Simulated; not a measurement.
HSeSO: molecular dynamics (part 1 of 3)

- system: HSeSO, multiplicity 2
- method: UKS PBE0-D4/def2-SVP

It belongs to a series of runs on one base structure; here: dynamics from the highest image of the converged band. Figures and captions count atoms from 1; the log counts them from 0 in places.

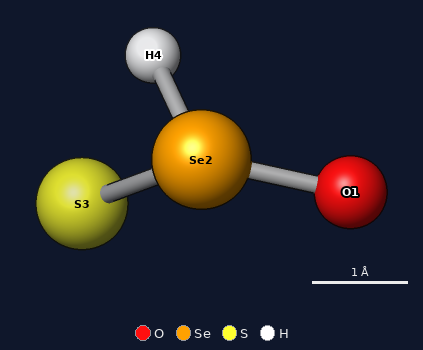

Figure 1. The input geometry (ball-and-stick view, seen at a tilt; atoms are numbered from 1 in the order of the input). Bond lengths as drawn: H–Se 1.60 Å, O–Se 1.62 Å and S–Se 2.22 Å.

**Input file**
```yaml
crystal:
  periodic: [false, false, false]
  atoms:
    - { symbol: O, position_ang: [-1.641206, 0.171514, 0.613713] }
    - { symbol: Se, position_ang: [-0.025528, 0.144161, 0.745808] }
    - { symbol: S, position_ang: [1.03518, 0.632651, -1.14403] }
    - { symbol: H, position_ang: [0.631555, -0.948327, -0.215491] }
magnetization:
  spin_polarized: true
  initial_magnetization: 1
basis:
  gaussian: { orbitals: def2-SVP }
hamiltonian:
  xc: pbe0
  dispersion: d4
md:
  timestep: 0.5
  n_steps: 200
  ensemble: nve
  temperature: 300.0
  initial_velocities: maxwell_boltzmann
  seed: 12641
```

Run on 2 threads of AMD EPYC (Zen 5), 16 GiB of memory available, shared host.

Run as:
```bash
dft run input.yaml --threads 2 --pin off --max-ram 3072MiB --backend cpu --events-out ev --progress --plain --runs-dir out
```

**The program's output**
```
Engine: dft, x86_64-unknown-linux-gnu
Functional definition: PBE0
  parameter a = 0.25
  parameter kappa = 0.804
  parameter beta = 0.06672455060314922
  exchange = (1 - a)*pbe_x(kappa = kappa, mu = beta*pi^2/3) + a*exact_x
  correlation = pbe_c(beta = beta)
697 factors; integrals over basis functions are off by at most 2.2e-4 eV
mean field evaluation 1: about -78211.9797 eV, gradient 4.0e1 eV
mean field evaluation 2: about -78116.9798 eV, gradient 1.3e2 eV
mean field evaluation 4: about -78217.1200 eV, gradient 1.4e1 eV
mean field evaluation 8: about -78218.3193 eV, gradient 2.9e-1 eV
mean field evaluation 16: about -78218.3203 eV, gradient 1.7e-3 eV
mean field -78218.32034232 eV, -2874.4702542986 hartree, gradient 2.5e-5 eV, S^2 0.762861; 2 other end points of the search recorded, 0 dependent functions left out
the calculation of the forces begins
reference -78218.32035663 eV, -2874.4702548245 hartree; 30, 29 occupied and 39, 40 virtual orbitals, 697 factors
md step     0: t =     0.00 fs  T =   300.0 K  F+E_penalty+E_count = -78218.39938043 eV  E_kin = 0.077556 eV  conserved = -78218.32182443 eV  (50 SCF iters)
these checks for a lower state are left out or cut short: starts, cluster_reference, orbital_swaps, neighbouring_geometries, increment
697 factors; integrals over basis functions are off by at most 2.2e-4 eV
mean field evaluation 32: about -78218.3201 eV, gradient 3.8e-4 eV
mean field -78218.32011600 eV, -2874.4702459815 hartree, gradient 1.5e-5 eV, S^2 0.762750; 0 other end points of the search recorded, 0 dependent functions left out
the calculation of the forces begins
reference -78218.32013032 eV, -2874.4702465076 hartree; 30, 29 occupied and 39, 40 virtual orbitals, 697 factors
md step     1: t =     0.50 fs  T =   299.2 K  F+E_penalty+E_count = -78218.39917022 eV  E_kin = 0.077346 eV  conserved = -78218.32182409 eV  (35 SCF iters)
[... from here on the SCF iterations and repeated set-up lines of each step are left out, up to the last step ...]
md step     2: t =     1.00 fs  T =   297.2 K  F+E_penalty+E_count = -78218.39865266 eV  E_kin = 0.076829 eV  conserved = -78218.32182326 eV  (35 SCF iters)
md step     3: t =     1.50 fs  T =   294.1 K  F+E_penalty+E_count = -78218.39784047 eV  E_kin = 0.076018 eV  conserved = -78218.32182198 eV  (35 SCF iters)
md step     4: t =     2.00 fs  T =   289.9 K  F+E_penalty+E_count = -78218.39675327 eV  E_kin = 0.074933 eV  conserved = -78218.32181997 eV  (35 SCF iters)
md step     5: t =     2.50 fs  T =   284.7 K  F+E_penalty+E_count = -78218.39541803 eV  E_kin = 0.073600 eV  conserved = -78218.32181795 eV  (35 SCF iters)
md step     6: t =     3.00 fs  T =   278.7 K  F+E_penalty+E_count = -78218.39386612 eV  E_kin = 0.072050 eV  conserved = -78218.32181568 eV  (35 SCF iters)
md step     7: t =     3.50 fs  T =   272.0 K  F+E_penalty+E_count = -78218.39213328 eV  E_kin = 0.070320 eV  conserved = -78218.32181323 eV  (35 SCF iters)
md step     8: t =     4.00 fs  T =   264.8 K  F+E_penalty+E_count = -78218.39025805 eV  E_kin = 0.068447 eV  conserved = -78218.32181072 eV  (35 SCF iters)
md step     9: t =     4.50 fs  T =   257.1 K  F+E_penalty+E_count = -78218.38828035 eV  E_kin = 0.066472 eV  conserved = -78218.32180819 eV  (35 SCF iters)
md step    10: t =     5.00 fs  T =   249.2 K  F+E_penalty+E_count = -78218.38624030 eV  E_kin = 0.064435 eV  conserved = -78218.32180569 eV  (36 SCF iters)
md step    11: t =     5.50 fs  T =   241.3 K  F+E_penalty+E_count = -78218.38417725 eV  E_kin = 0.062374 eV  conserved = -78218.32180330 eV  (35 SCF iters)
md step    12: t =     6.00 fs  T =   233.4 K  F+E_penalty+E_count = -78218.38212884 eV  E_kin = 0.060328 eV  conserved = -78218.32180105 eV  (36 SCF iters)
md step    13: t =     6.50 fs  T =   225.6 K  F+E_penalty+E_count = -78218.38013050 eV  E_kin = 0.058332 eV  conserved = -78218.32179897 eV  (36 SCF iters)
md step    14: t =     7.00 fs  T =   218.2 K  F+E_penalty+E_count = -78218.37821504 eV  E_kin = 0.056418 eV  conserved = -78218.32179706 eV  (36 SCF iters)
md step    15: t =     7.50 fs  T =   211.3 K  F+E_penalty+E_count = -78218.37641261 eV  E_kin = 0.054617 eV  conserved = -78218.32179531 eV  (36 SCF iters)
md step    16: t =     8.00 fs  T =   204.8 K  F+E_penalty+E_count = -78218.37475096 eV  E_kin = 0.052957 eV  conserved = -78218.32179388 eV  (36 SCF iters)
md step    17: t =     8.50 fs  T =   199.1 K  F+E_penalty+E_count = -78218.37325499 eV  E_kin = 0.051463 eV  conserved = -78218.32179241 eV  (36 SCF iters)
md step    18: t =     9.00 fs  T =   194.0 K  F+E_penalty+E_count = -78218.37194822 eV  E_kin = 0.050157 eV  conserved = -78218.32179104 eV  (36 SCF iters)
md step    19: t =     9.50 fs  T =   189.8 K  F+E_penalty+E_count = -78218.37085258 eV  E_kin = 0.049063 eV  conserved = -78218.32178973 eV  (36 SCF iters)
md step    20: t =    10.00 fs  T =   186.4 K  F+E_penalty+E_count = -78218.36998915 eV  E_kin = 0.048201 eV  conserved = -78218.32178844 eV  (36 SCF iters)
md step    21: t =    10.50 fs  T =   184.1 K  F+E_penalty+E_count = -78218.36937882 eV  E_kin = 0.047592 eV  conserved = -78218.32178713 eV  (36 SCF iters)
md step    22: t =    11.00 fs  T =   182.8 K  F+E_penalty+E_count = -78218.36904293 eV  E_kin = 0.047257 eV  conserved = -78218.32178577 eV  (36 SCF iters)
md step    23: t =    11.50 fs  T =   182.7 K  F+E_penalty+E_count = -78218.36900396 eV  E_kin = 0.047220 eV  conserved = -78218.32178432 eV  (38 SCF iters)
md step    24: t =    12.00 fs  T =   183.8 K  F+E_penalty+E_count = -78218.36928621 eV  E_kin = 0.047503 eV  conserved = -78218.32178273 eV  (38 SCF iters)
md step    25: t =    12.50 fs  T =   186.2 K  F+E_penalty+E_count = -78218.36991650 eV  E_kin = 0.048136 eV  conserved = -78218.32178097 eV  (38 SCF iters)
md step    26: t =    13.00 fs  T =   190.1 K  F+E_penalty+E_count = -78218.37092465 eV  E_kin = 0.049146 eV  conserved = -78218.32177901 eV  (38 SCF iters)
md step    27: t =    13.50 fs  T =   195.6 K  F+E_penalty+E_count = -78218.37234410 eV  E_kin = 0.050567 eV  conserved = -78218.32177689 eV  (52 SCF iters)
md step    28: t =    14.00 fs  T =   202.8 K  F+E_penalty+E_count = -78218.37421204 eV  E_kin = 0.052437 eV  conserved = -78218.32177459 eV  (39 SCF iters)
md step    29: t =    14.50 fs  T =   212.0 K  F+E_penalty+E_count = -78218.37656944 eV  E_kin = 0.054797 eV  conserved = -78218.32177214 eV  (38 SCF iters)
md step    30: t =    15.00 fs  T =   223.2 K  F+E_penalty+E_count = -78218.37946081 eV  E_kin = 0.057691 eV  conserved = -78218.32176962 eV  (38 SCF iters)
md step    31: t =    15.50 fs  T =   236.6 K  F+E_penalty+E_count = -78218.38293337 eV  E_kin = 0.061166 eV  conserved = -78218.32176711 eV  (39 SCF iters)
md step    32: t =    16.00 fs  T =   252.5 K  F+E_penalty+E_count = -78218.38703592 eV  E_kin = 0.065271 eV  conserved = -78218.32176475 eV  (39 SCF iters)
md step    33: t =    16.50 fs  T =   271.0 K  F+E_penalty+E_count = -78218.39181707 eV  E_kin = 0.070054 eV  conserved = -78218.32176268 eV  (39 SCF iters)
md step    34: t =    17.00 fs  T =   292.3 K  F+E_penalty+E_count = -78218.39732299 eV  E_kin = 0.075562 eV  conserved = -78218.32176109 eV  (39 SCF iters)
md step    35: t =    17.50 fs  T =   316.5 K  F+E_penalty+E_count = -78218.40359465 eV  E_kin = 0.081834 eV  conserved = -78218.32176020 eV  (39 SCF iters)
md step    36: t =    18.00 fs  T =   343.9 K  F+E_penalty+E_count = -78218.41066460 eV  E_kin = 0.088904 eV  conserved = -78218.32176030 eV  (39 SCF iters)
md step    37: t =    18.50 fs  T =   374.4 K  F+E_penalty+E_count = -78218.41855276 eV  E_kin = 0.096791 eV  conserved = -78218.32176134 eV  (39 SCF iters)
md step    38: t =    19.00 fs  T =   408.1 K  F+E_penalty+E_count = -78218.42726361 eV  E_kin = 0.105500 eV  conserved = -78218.32176404 eV  (39 SCF iters)
md step    39: t =    19.50 fs  T =   444.9 K  F+E_penalty+E_count = -78218.43678047 eV  E_kin = 0.115012 eV  conserved = -78218.32176841 eV  (38 SCF iters)
md step    40: t =    20.00 fs  T =   484.6 K  F+E_penalty+E_count = -78218.44706234 eV  E_kin = 0.125288 eV  conserved = -78218.32177470 eV  (41 SCF iters)
md step    41: t =    20.50 fs  T =   527.1 K  F+E_penalty+E_count = -78218.45803990 eV  E_kin = 0.136257 eV  conserved = -78218.32178308 eV  (40 SCF iters)
md step    42: t =    21.00 fs  T =   571.8 K  F+E_penalty+E_count = -78218.46961275 eV  E_kin = 0.147819 eV  conserved = -78218.32179373 eV  (42 SCF iters, 3 dispersion substeps)
md step    43: t =    21.50 fs  T =   618.3 K  F+E_penalty+E_count = -78218.48164764 eV  E_kin = 0.159841 eV  conserved = -78218.32180638 eV  (42 SCF iters, 3 dispersion substeps)
md step    44: t =    22.00 fs  T =   665.9 K  F+E_penalty+E_count = -78218.49397949 eV  E_kin = 0.172158 eV  conserved = -78218.32182100 eV  (42 SCF iters, 3 dispersion substeps)
md step    45: t =    22.50 fs  T =   714.0 K  F+E_penalty+E_count = -78218.50641354 eV  E_kin = 0.184576 eV  conserved = -78218.32183722 eV  (39 SCF iters, 3 dispersion substeps)
md step    46: t =    23.00 fs  T =   761.6 K  F+E_penalty+E_count = -78218.51873092 eV  E_kin = 0.196876 eV  conserved = -78218.32185452 eV  (40 SCF iters, 3 dispersion substeps)
md step    47: t =    23.50 fs  T =   807.8 K  F+E_penalty+E_count = -78218.53069668 eV  E_kin = 0.208824 eV  conserved = -78218.32187225 eV  (42 SCF iters, 3 dispersion substeps)
md step    48: t =    24.00 fs  T =   851.7 K  F+E_penalty+E_count = -78218.54207063 eV  E_kin = 0.220181 eV  conserved = -78218.32188955 eV  (42 SCF iters, 3 dispersion substeps)
md step    49: t =    24.50 fs  T =   892.4 K  F+E_penalty+E_count = -78218.55262023 eV  E_kin = 0.230715 eV  conserved = -78218.32190550 eV  (42 SCF iters, 3 dispersion substeps)
md step    50: t =    25.00 fs  T =   929.2 K  F+E_penalty+E_count = -78218.56213437 eV  E_kin = 0.240215 eV  conserved = -78218.32191925 eV  (43 SCF iters, 3 dispersion substeps)
md step    51: t =    25.50 fs  T =   961.3 K  F+E_penalty+E_count = -78218.57043605 eV  E_kin = 0.248506 eV  conserved = -78218.32193013 eV  (45 SCF iters, 3 dispersion substeps)
md step    52: t =    26.00 fs  T =   988.1 K  F+E_penalty+E_count = -78218.57739225 eV  E_kin = 0.255455 eV  conserved = -78218.32193774 eV  (44 SCF iters, 3 dispersion substeps)
md step    53: t =    26.50 fs  T =  1009.5 K  F+E_penalty+E_count = -78218.58291973 eV  E_kin = 0.260978 eV  conserved = -78218.32194194 eV  (86 SCF iters, 3 dispersion substeps)
md step    54: t =    27.00 fs  T =  1025.2 K  F+E_penalty+E_count = -78218.58698676 eV  E_kin = 0.265044 eV  conserved = -78218.32194281 eV  (46 SCF iters, 3 dispersion substeps)
md step    55: t =    27.50 fs  T =  1035.4 K  F+E_penalty+E_count = -78218.58961076 eV  E_kin = 0.267670 eV  conserved = -78218.32194069 eV  (52 SCF iters, 3 dispersion substeps)
md step    56: t =    28.00 fs  T =  1040.2 K  F+E_penalty+E_count = -78218.59085220 eV  E_kin = 0.268916 eV  conserved = -78218.32193610 eV  (49 SCF iters, 3 dispersion substeps)
md step    57: t =    28.50 fs  T =  1040.1 K  F+E_penalty+E_count = -78218.59080510 eV  E_kin = 0.268875 eV  conserved = -78218.32192980 eV  (64 SCF iters, 3 dispersion substeps)
md step    58: t =    29.00 fs  T =  1035.4 K  F+E_penalty+E_count = -78218.58958510 eV  E_kin = 0.267662 eV  conserved = -78218.32192266 eV  (62 SCF iters, 3 dispersion substeps)
md step    59: t =    29.50 fs  T =  1026.6 K  F+E_penalty+E_count = -78218.58731661 eV  E_kin = 0.265401 eV  conserved = -78218.32191560 eV  (51 SCF iters, 3 dispersion substeps)
md step    60: t =    30.00 fs  T =  1014.3 K  F+E_penalty+E_count = -78218.58411998 eV  E_kin = 0.262211 eV  conserved = -78218.32190885 eV  (65 SCF iters, 3 dispersion substeps)
md step    61: t =    30.50 fs  T =   998.8 K  F+E_penalty+E_count = -78218.58010282 eV  E_kin = 0.258200 eV  conserved = -78218.32190305 eV  (63 SCF iters, 3 dispersion substeps)
md step    62: t =    31.00 fs  T =   980.4 K  F+E_penalty+E_count = -78218.57535218 eV  E_kin = 0.253454 eV  conserved = -78218.32189846 eV  (60 SCF iters, 3 dispersion substeps)
md step    63: t =    31.50 fs  T =   959.4 K  F+E_penalty+E_count = -78218.56993090 eV  E_kin = 0.248036 eV  conserved = -78218.32189486 eV  (65 SCF iters, 3 dispersion substeps)
md step    64: t =    32.00 fs  T =   936.0 K  F+E_penalty+E_count = -78218.56387847 eV  E_kin = 0.241986 eV  conserved = -78218.32189234 eV  (64 SCF iters, 3 dispersion substeps)
md step    65: t =    32.50 fs  T =   910.3 K  F+E_penalty+E_count = -78218.55721428 eV  E_kin = 0.235324 eV  conserved = -78218.32189044 eV  (63 SCF iters, 3 dispersion substeps)
md step    66: t =    33.00 fs  T =   882.2 K  F+E_penalty+E_count = -78218.54994548 eV  E_kin = 0.228057 eV  conserved = -78218.32188835 eV  (51 SCF iters, 3 dispersion substeps)
md step    67: t =    33.50 fs  T =   851.7 K  F+E_penalty+E_count = -78218.54207737 eV  E_kin = 0.220192 eV  conserved = -78218.32188540 eV  (67 SCF iters, 3 dispersion substeps)
md step    68: t =    34.00 fs  T =   819.1 K  F+E_penalty+E_count = -78218.53362437 eV  E_kin = 0.211743 eV  conserved = -78218.32188113 eV  (52 SCF iters, 3 dispersion substeps)
md step    69: t =    34.50 fs  T =   784.3 K  F+E_penalty+E_count = -78218.52461999 eV  E_kin = 0.202745 eV  conserved = -78218.32187506 eV  (64 SCF iters, 3 dispersion substeps)
md step    70: t =    35.00 fs  T =   747.6 K  F+E_penalty+E_count = -78218.51512569 eV  E_kin = 0.193259 eV  conserved = -78218.32186682 eV  (66 SCF iters, 3 dispersion substeps)
md step    71: t =    35.50 fs  T =   709.3 K  F+E_penalty+E_count = -78218.50523682 eV  E_kin = 0.183380 eV  conserved = -78218.32185632 eV  (60 SCF iters, 3 dispersion substeps)
md step    72: t =    36.00 fs  T =   670.1 K  F+E_penalty+E_count = -78218.49508506 eV  E_kin = 0.173241 eV  conserved = -78218.32184378 eV  (51 SCF iters, 3 dispersion substeps)
md step    73: t =    36.50 fs  T =   630.5 K  F+E_penalty+E_count = -78218.48483613 eV  E_kin = 0.163006 eV  conserved = -78218.32182968 eV  (50 SCF iters, 3 dispersion substeps)
md step    74: t =    37.00 fs  T =   591.3 K  F+E_penalty+E_count = -78218.47468242 eV  E_kin = 0.152868 eV  conserved = -78218.32181489 eV  (52 SCF iters, 3 dispersion substeps)
md step    75: t =    37.50 fs  T =   553.3 K  F+E_penalty+E_count = -78218.46483096 eV  E_kin = 0.143031 eV  conserved = -78218.32180037 eV  (49 SCF iters, 3 dispersion substeps)
md step    76: t =    38.00 fs  T =   517.2 K  F+E_penalty+E_count = -78218.45548883 eV  E_kin = 0.133702 eV  conserved = -78218.32178711 eV  (60 SCF iters, 3 dispersion substeps)
md step    77: t =    38.50 fs  T =   483.8 K  F+E_penalty+E_count = -78218.44684803 eV  E_kin = 0.125072 eV  conserved = -78218.32177593 eV  (48 SCF iters, 3 dispersion substeps)
md step    78: t =    39.00 fs  T =   453.8 K  F+E_penalty+E_count = -78218.43907242 eV  E_kin = 0.117305 eV  conserved = -78218.32176746 eV  (49 SCF iters, 3 dispersion substeps)
md step    79: t =    39.50 fs  T =   427.5 K  F+E_penalty+E_count = -78218.43228821 eV  E_kin = 0.110526 eV  conserved = -78218.32176181 eV  (45 SCF iters, 3 dispersion substeps)
md step    80: t =    40.00 fs  T =   405.5 K  F+E_penalty+E_count = -78218.42658010 eV  E_kin = 0.104821 eV  conserved = -78218.32175889 eV  (48 SCF iters, 3 dispersion substeps)
md step    81: t =    40.50 fs  T =   387.7 K  F+E_penalty+E_count = -78218.42199209 eV  E_kin = 0.100234 eV  conserved = -78218.32175817 eV  (47 SCF iters, 3 dispersion substeps)
md step    82: t =    41.00 fs  T =   374.3 K  F+E_penalty+E_count = -78218.41853399 eV  E_kin = 0.096775 eV  conserved = -78218.32175938 eV  (47 SCF iters, 3 dispersion substeps)
md step    83: t =    41.50 fs  T =   365.3 K  F+E_penalty+E_count = -78218.41618941 eV  E_kin = 0.094428 eV  conserved = -78218.32176155 eV  (47 SCF iters, 3 dispersion substeps)
md step    84: t =    42.00 fs  T =   360.4 K  F+E_penalty+E_count = -78218.41492705 eV  E_kin = 0.093163 eV  conserved = -78218.32176407 eV  (45 SCF iters, 3 dispersion substeps)
md step    85: t =    42.50 fs  T =   359.5 K  F+E_penalty+E_count = -78218.41471027 eV  E_kin = 0.092944 eV  conserved = -78218.32176644 eV  (90 SCF iters, 3 dispersion substeps)
md step    86: t =    43.00 fs  T =   362.6 K  F+E_penalty+E_count = -78218.41550482 eV  E_kin = 0.093736 eV  conserved = -78218.32176834 eV  (44 SCF iters, 3 dispersion substeps)
md step    87: t =    43.50 fs  T =   369.5 K  F+E_penalty+E_count = -78218.41728347 eV  E_kin = 0.095514 eV  conserved = -78218.32176969 eV  (44 SCF iters, 3 dispersion substeps)
md step    88: t =    44.00 fs  T =   380.1 K  F+E_penalty+E_count = -78218.42002715 eV  E_kin = 0.098257 eV  conserved = -78218.32177057 eV  (45 SCF iters, 3 dispersion substeps)
md step    89: t =    44.50 fs  T =   394.4 K  F+E_penalty+E_count = -78218.42372337 eV  E_kin = 0.101952 eV  conserved = -78218.32177133 eV  (44 SCF iters, 3 dispersion substeps)
md step    90: t =    45.00 fs  T =   412.3 K  F+E_penalty+E_count = -78218.42836180 eV  E_kin = 0.106590 eV  conserved = -78218.32177229 eV  (45 SCF iters, 3 dispersion substeps)
```

The PBE0-D4/def2-SVP dynamics run behind this (4 atoms in its input) took 2.3 min on 2 threads of AMD EPYC 9R45 (Zen 5). The machine was shared, so the time is rough. The program was a development build.
